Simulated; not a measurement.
Single-point calculation of RuS2

The run: single-point calculation of RuS2 (P1, 3 atoms in the cell). Method and program: DFT PBE, scalar-relativistic, plane waves, PAW.

The structure was built on a prototype by a generator; it need not be a known phase. The run did not end well. It belongs to a series of runs on one base structure; here: all atoms moved at random (sigma 0.15 Å), cell strained at random (1 %). Figures and captions count atoms from 1; the log counts them from 0 in places.

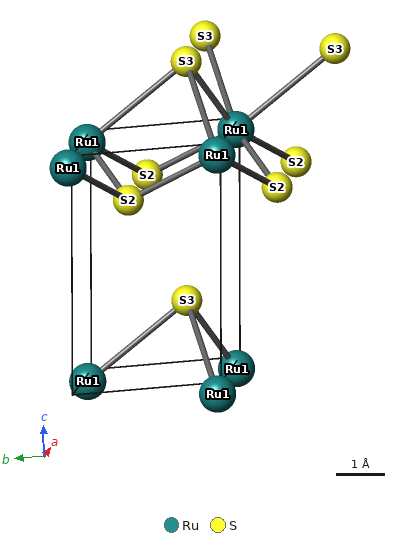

The input geometry (ball-and-stick view of the cell of the calculation, set on other vectors, seen at an oblique angle; bonded neighbours outside the cell are drawn too; atoms are numbered from 1 in the order of the input). An atom can appear more than once, as a periodic image. Near neighbours in the periodic cell (some may lie outside the picture): Ru has 6 S at 1.99 to 2.78 Å; S has 3 Ru at 1.99 to 2.78 Å.

The input:
```yaml
crystal:
  lattice:
    - [3.4453416398, -0.0096658584, 0.0535964615]
    - [-1.7310416988, 2.9360497112, -0.0140053824]
    - [0.0804703486, 0.0221787152, 5.1509333441]
  atoms:
    - { symbol: Ru, position: [-0.0588580408, -0.075052354, 0.042855518], spin: 0.58 }
    - { symbol: S, position: [0.3583764299, 0.6928328383, 0.2412767845] }
    - { symbol: S, position: [0.7004816109, 0.3822195157, 0.7158676975] }
basis:
  ecutwfc: 420
  ecutrho_ratio: 4
kpoints:
  mp_grid: { grid: [12, 12, 8] }
hamiltonian:
  xc: pbe
scf:
  occupations: { method: gaussian, width: 0.05 }
output:
  forces: true
  stress: true
  eigenvalues: true
  populations: true
magnetization:
  spin_polarized: true
```

Run on 2 threads of Arm Neoverse V2, 24 GiB of memory available, shared host.

Command:
```bash
dft run input.yaml --threads 2 --pin off --max-ram 2662MiB --backend cpu --events-out ev --progress --plain --runs-dir out
```

What the program printed:
```
Engine: dft, aarch64-unknown-linux-gnu
Pseudopotentials: kind: paw
Pseudopotential: Ru, paw, valence charge 16, recommended cutoff 420 eV (normal), Ru.paw
Pseudopotential: S, paw, valence charge 6, recommended cutoff 420 eV (normal), S.paw
Functional definition: PBE
  parameter kappa = 0.804
  parameter beta = 0.06672455060314922
  exchange = pbe_x(kappa = kappa, mu = beta*pi^2/3)
  correlation = pbe_c(beta = beta)
Crystal: 3 atoms, lattice volume = 52.005 Å³
Basis set: ecut = 420 eV, 1019 PW (Γ), exchange–correlation on 48×48×72 points (8 copies of the dense FFT grid, shifted against one another)
Bands: 19, of which v1, the nominal top of the filled ones, is band 14 counted from 1 (13 counted from 0)
Symmetry: 1 space group operations
Space group: P1 (ITA 1), of the structure as read, at distance tolerance 3.7e-5 Å
Magnetic group: BNS 1.1 (UNI 1), of the structure as read, at distance tolerance 3.7e-5 Å
k-points: 580 of 1152 (time reversal used)
Non-local potential: Ru, projectors of the file, l = 0: 3, l = 1: 2, l = 2: 2, l = 3: 1
Non-local potential: S, projectors of the file, l = 0: 2, l = 1: 2, l = 2: 2
PAW form: soft (Blöchl's): semilocal exchange-correlation on the pseudo side does not see the compensation charge
PAW one-centre angular grid: Ru, 590 points (default); XC on 64 Gauss nodes
PAW one-centre angular grid: S, 110 points (default); XC on 64 Gauss nodes
Initial density: superposition of atomic densities (chi_scale 0.1, normalization cell)
Starting moments: Σ|m| = 0.58 μB on 1 of 3 sites
Initial wavefunctions: pseudopotential atomic-orbital guess
Functional: x = pbe(κ = 0.804, μ = 0.2195149727645171), c = pbe(β = 0.06672455060314922)
SCF iter   1: F=—  HF=-7683.616745 eV  |F-HF|=—  |Δ(HF+E_count)|=         —  Δρ=4.97e-2 (↑4.97e-2 ↓3.40e-2)  dr2=4.17e0  dr2_m=5.93e-2  M=0.165 μB ∫|m|=0.177 μB  β_m=0.30  ethr=3.10e-3  ⟨swp⟩=5.5  Hψ=110867  notcnv=0
Mixer restart at iter 1: flushing history
preconditioner: auto → Kerker (q_TF=auto, 2.461 Å⁻¹)  [metal: Δε(μ)=0.001 eV  Ē_g=9.525 eV  σ=0.050 eV  W_gap=0.01  n_scr=16 (ndim 8)  ℏωp=23.0 eV  f_vac=0.000  D(μ)=3.42/eV (n_scr^D=34)]
spin=Collinear: Kerker preconditioning applied to the charge; magnetization (m = ρ↑ − ρ↓) channel mixes plain (no charge-response kernel on spin).
SCF iter   2: F=—  HF=-7682.545478 eV  |F-HF|=—  |Δ(HF+E_count)|=    1.07e0  Δρ=2.97e-2 (↑2.97e-2 ↓2.00e-2)  dr2=1.03e0  dr2_m=4.02e-2  M=0.106 μB ∫|m|=0.119 μB  β_m=0.45  ethr=3.10e-3  ⟨swp⟩=2.8  Hψ=49194  notcnv=0  defer=725
SCF iter   3: F=—  HF=-7682.204276 eV  |F-HF|=—  |Δ(HF+E_count)|=   3.41e-1  Δρ=1.12e-2 (↑8.22e-3 ↓1.12e-2)  dr2=1.32e-1  dr2_m=9.16e-3  M=0.043 μB ∫|m|=0.054 μB  β_m=0.73  ethr=3.10e-3  ⟨swp⟩=2.1  Hψ=36015  notcnv=0  defer=725
SCF iter   4: F=—  HF=-7682.288551 eV  |F-HF|=—  |Δ(HF+E_count)|=   8.43e-2  Δρ=2.55e-3 (↑2.55e-3 ↓2.39e-3)  dr2=1.28e-2  dr2_m=8.79e-4  M=0.017 μB ∫|m|=0.020 μB  β_m=0.86  ethr=4.72e-4  ⟨swp⟩=3.0  Hψ=50632  notcnv=0  defer=757
SCF iter   5: F=—  HF=-7682.285188 eV  |F-HF|=—  |Δ(HF+E_count)|=   3.36e-3  Δρ=5.49e-4 (↑5.49e-4 ↓5.39e-4)  dr2=1.11e-3  dr2_m=2.35e-6  M=0.002 μB ∫|m|=0.002 μB  β_m=0.91  ethr=4.59e-5  ⟨swp⟩=2.1  Hψ=33830  notcnv=0  defer=757
SCF iter   6: F=—  HF=-7682.285720 eV  |F-HF|=—  |Δ(HF+E_count)|=   5.32e-4  Δρ=3.62e-4 (↑3.24e-4 ↓3.62e-4)  dr2=4.13e-4  dr2_m=6.53e-7  M=0.000 μB ∫|m|=0.001 μB  β_m=0.96  ethr=3.98e-6  ⟨swp⟩=2.7  Hψ=34575  notcnv=0  defer=765
SCF iter   7: F=—  HF=-7682.285807 eV  |F-HF|=—  |Δ(HF+E_count)|=   8.66e-5  Δρ=1.09e-4 (↑1.09e-4 ↓1.07e-4)  dr2=4.07e-5  dr2_m=7.88e-8  M=-0.000 μB ∫|m|=0.000 μB  β_m=0.96  ethr=1.47e-6  ⟨swp⟩=2.3  Hψ=29817  notcnv=0  defer=766
SCF iter   8: F=—  HF=-7682.285809 eV  |F-HF|=—  |Δ(HF+E_count)|=   2.74e-6  Δρ=6.45e-5 (↑6.45e-5 ↓5.44e-5)  dr2=1.38e-5  dr2_m=2.27e-8  M=-0.000 μB ∫|m|=0.000 μB  β_m=0.98  ethr=1.45e-7  ⟨swp⟩=2.0  Hψ=32941  notcnv=0  defer=766
SCF iter   9: F=—  HF=-7682.285812 eV  |F-HF|=—  |Δ(HF+E_count)|=   3.04e-6  Δρ=8.94e-6 (↑8.90e-6 ↓8.94e-6)  dr2=2.13e-7  dr2_m=2.56e-9  M=-0.000 μB ∫|m|=0.000 μB  β_m=0.99  ethr=4.92e-8  ⟨swp⟩=2.0  Hψ=30430  notcnv=0  defer=766
SCF iter  10: F=—  HF=-7682.285813 eV  |F-HF|=—  |Δ(HF+E_count)|=   1.36e-7  Δρ=2.81e-6 (↑2.71e-6 ↓2.81e-6)  dr2=2.10e-8  dr2_m=4.55e-11  M=-0.000 μB ∫|m|=0.000 μB  β_m=0.99  ethr=7.62e-10  ⟨swp⟩=2.0  Hψ=32305  notcnv=0  defer=766
SCF iter  11: F=-7682.285813 eV  HF=-7682.285813 eV  |F-HF|=2.92e-8  |Δ(HF+E_count)|=   2.25e-8  Δρ=3.01e-6 (↑3.01e-6 ↓2.69e-6)  dr2=3.38e-8  dr2_m=1.86e-11  M=0.000 μB ∫|m|=0.000 μB  ethr=7.48e-11  ⟨swp⟩=4.7  Hψ=82806  notcnv=0
SCF 1 converged in 11 iterations: F = -7682.285813 eV  dr2 = 3.38e-8
  greatest PAW one-centre occupation: 0.998 electrons in one spin orbital (limit 2), on the Ru atom at site 0 (counted from 0), in its partial waves of l = 0
```

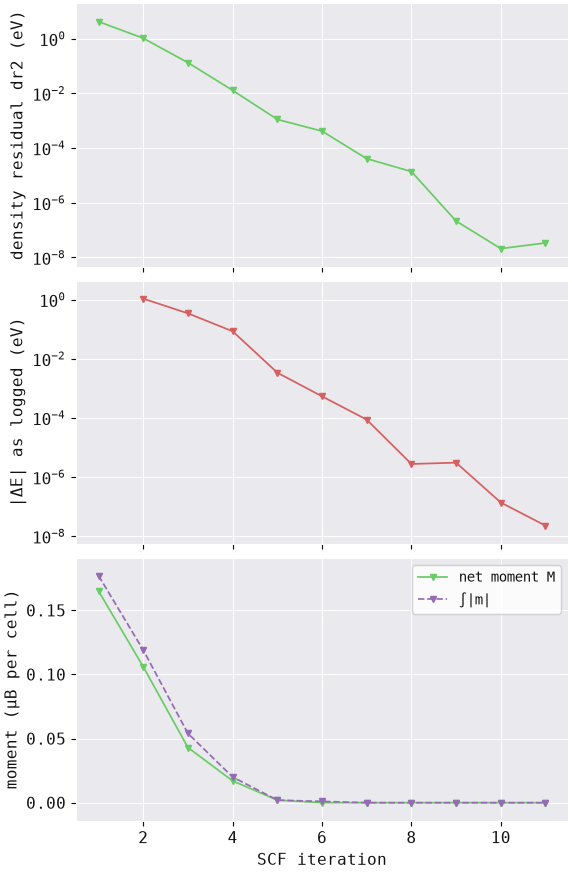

Convergence of the self-consistent field: density residual dr2, size of the energy change and magnetic moment against the SCF iteration. The residual falls almost steadily, with no more than small rises. The field converged; the run failed or was cut off later. The net moment goes from 0.2 to 0.0 μB per cell, and ∫|m| falls to zero.

```
WARN: the starting moments were not kept: the SCF closed with an absolute magnetisation of 8.2e-6 μB, where they sum to 0.58 μB in size (1 site). That is at most 0.1 of that sum. Measured as dr2_m measures the in/out step, that magnetisation stands 1.8e-11 eV from none, at or under the dr2_threshold of 1.0e-7 eV: it is no larger than a step whose dr2_m would equal this threshold. The system may hold no moment; this SCF shows only that its start led to no more than that. To try another start: raise the starting moments (crystal.atoms[].spin, magnetization.per_species, magnetization.initial_magnetization, or on a non-collinear deck that types none of these the spinor_matrix: blocks that start its atoms; where the total moment is fixed, keep their sum and leave initial_magnetization as it is; typed ones take the place of any that the run laid by itself, positive ones on a crystal's lanthanoids without a Hubbard term where scf.initial_density.shell_occupations: [] is typed) or, if the notice of its spin-set hold's release reads "site moments contracting" or "site moments show no strong build", lengthen the hold (scf.mixing.spin_hold: { on: { confirm: 4 } }). Each may lead to a state that holds a moment. A second SCF, from the converged charge density, with the starting moments and any scf.initial_density.shell_occupations laid on it anew, would have followed, and was not run: the deck does not ask for one (magnetization.retry_lost_moments is false, the default). To let it run, set magnetization.retry_lost_moments: true and run the deck again, where that key's refused combinations let it; where memory then withholds it, that run's warning says so.
SCF converged after 11 iterations
Magnetization: 0.0000 μB (14.0000 up, 14.0000 down)
Absolute magnetization: 0.0000 μB (∫|ρ↑−ρ↓|, with the PAW one-centre terms)
Spin contamination: 0.0000 ħ² per cell (⟨S²⟩ above its minimum at these occupations)
Per-site moments (μB) at R_I (Å): [(3.976152194837593e-6, 0.821624325000385), (-2.5993244068165107e-8, 0.821624325000385), (-7.123339527637956e-7, 0.9600412582543243)]
Free energy (F): -7682.285813 eV
Harris-Foulkes:  -7682.285813 eV  (|F-HF|=2.92e-8)
Internal energy: -7682.283092 eV  (E = F + TS)
E sigma→0 (E₀):  -7682.284452 eV
Entropy (-TS):   -0.002721 eV (-0.907 meV/atom)
Fermi energy:    10.981245 eV
--- Per-component energies (eV) ---
  E_band       = -204.352548
  E_kinetic    = 731.708521
  E_local      = -2586.536670  (includes V_loc(G=0)·N_el)
  E_nonlocal   = 403.206646
  E_hartree    = 947.176255
  E_xc         = -384.420711
  E_vxc        = -413.697415  (∫ρ·V_xc dr)
  E_paw        = -4662.589771  (= ΣΔE_a)
  E_vpaw       = -233.395388  (= ΣTr[D̂ρ^β])
  E_aug_tail   = -0.000169  (compensation charges beyond the density's cutoff)
  E_ewald      = -2130.827192
  E_smearing   = -0.002721  (= −TS)
  E_closure    = -0.000000  (closes the sum)
  Σ components = -7682.285813   (vs F -7682.285813, Δ=0.00e0)
--- Forces (eV/Å), atoms counted from 1 ---
  atom   1  Ru     2.96067725     3.45841995    -3.75902187
  atom   2  S     -3.20251587    -2.77446998     2.52491678
  atom   3  S      0.24181763    -0.68398775     1.23412521
  max |Σ_I F_I| component: 3.78e-5 eV/Å
--- Stress (GPa, compression-positive) ---
       17.682018       8.633653     -11.766722
        8.633653       4.539112      -5.948695
      -11.766723      -5.948695       6.269230
  P = ⅓ Tr σ = 9.4968 GPa (94.968 kbar)
--- Band table (eV; the first three rows and the last of 1160) ---
  k-point 0 ↑: bands = ["-61.9143", "-32.2118", "-31.9170", "-31.8094", "-4.1051", "-1.5225", "4.1831", "5.2255", "5.8344", "8.0964", "8.5104", "9.4906", "11.1073", "11.3065", "12.0019", "13.6354", "13.8979", "16.7852", "17.5308"]
  k-point 1 ↑: bands = ["-61.9143", "-32.2118", "-31.9170", "-31.8094", "-4.0564", "-1.6331", "4.3262", "5.2316", "5.8494", "8.0793", "8.4988", "9.4032", "11.0947", "11.2638", "11.9479", "13.6038", "13.9816", "16.8887", "17.7746"]
  k-point 2 ↑: bands = ["-61.9143", "-32.2118", "-31.9171", "-31.8094", "-3.9227", "-1.9068", "4.6713", "5.2511", "5.8989", "8.0361", "8.4731", "9.1537", "11.0193", "11.1841", "11.8480", "13.5796", "14.1998", "17.1710", "18.2748"]
  k-point 579 ↓: bands = ["-61.9093", "-32.2580", "-31.9142", "-31.8563", "-2.7585", "-1.2554", "4.0627", "5.3469", "6.1071", "7.1700", "7.8620", "9.0148", "10.2879", "10.5387", "11.0364", "11.8443", "13.4678", "16.9725", "17.5088"]
--- Löwdin populations: 3 sites ---
  site symbol       q [e]    m [muB]
     0     Ru     15.7321     0.0000
     1      S      5.8231     0.0000
     2      S      6.2259    -0.0000
  spilling = 0.007817 (of n_electrons = 28.000000)
Error: SIGTERM received: cancelled ahead of the end of the searches for a lower state and the checks behind the self-consistent cycle: the result that stood is reported, with what was made of it, and may lie above the state on which the run would have ended. A resume of [file] goes on from the state saved last, or from a result that was left at `state.next`, and makes the searches and checks that nothing else bars: give the resume the same folder of runs
Name the folder of runs with --runs-dir
```

File populations.tsv:
```
# site	symbol	l	j	q_up	q_dn
# orbitals = lowdin
# n_electrons = 28.000000
# spilling = 0.007817
0	Ru	0_4S	-	0.984767	0.984767
0	Ru	0_5S	-	0.283651	0.283651
0	Ru	1_4P	-	2.993206	2.993206
0	Ru	2_4D	-	3.604435	3.604430
1	S	0_3S	-	0.864424	0.864424
1	S	1_3P	-	2.047115	2.047115
2	S	0_3S	-	0.935289	0.935289
2	S	1_3P	-	2.177675	2.177676
```

What the run reported:

| quantity | value |
| --- | --- |
| outcome | stopped at the time limit |
| space group (tolerance 0.01 Å) | P1 (1) |
| electrons treated | 28 |
| free energy | −7682.2858 eV |
| Fermi energy | 10.981 eV |
| net moment of the cell | 0.00 μB |
| integrated absolute moment | 0.00 μB |
| pressure | 9.50 GPa |
| largest force (length of the vector) | 5.904 eV/Å |
| wall time | 62 s (CPU time 2.1 min) |
| peak memory | 1.2 GiB |

What went wrong:

The run was cut off by its time limit, so the output is incomplete. Warnings of the run: the search outside the symmetry group is no proof of a minimum; some starting moments were not kept.
